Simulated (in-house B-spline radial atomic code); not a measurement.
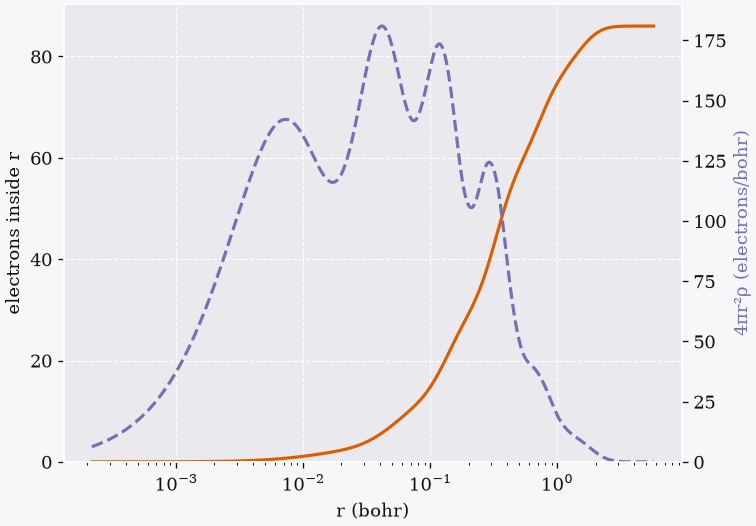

System: the uranium ion U⁶⁺, configuration [Rn]. Computed with an in-house B-spline radial code: scalar-relativistic (spin-free one-electron X2C) exchange-only LDA (Slater), spin-polarised, spherical fractional occupations, Fermi nucleus, basis-set limit. Radial functions and radii carry no picture-change correction.

The plot shows the number of electrons inside radius r (solid) and the radial density 4πr²ρ (dashed).

What does the plot show?

Answer. The count levels off at 86 electrons. Half of them lie within 0.318 bohr, 90 % within 1.16 bohr and 99 % within 2.21 bohr. The radial density has minima at 0.017, 0.074 and 0.21 bohr, where the count stands at 2.0, 10.9 and 30.2; these part the shells that the density resolves.

The run behind this took 0.16 s of wall time on one thread (processor not recorded).
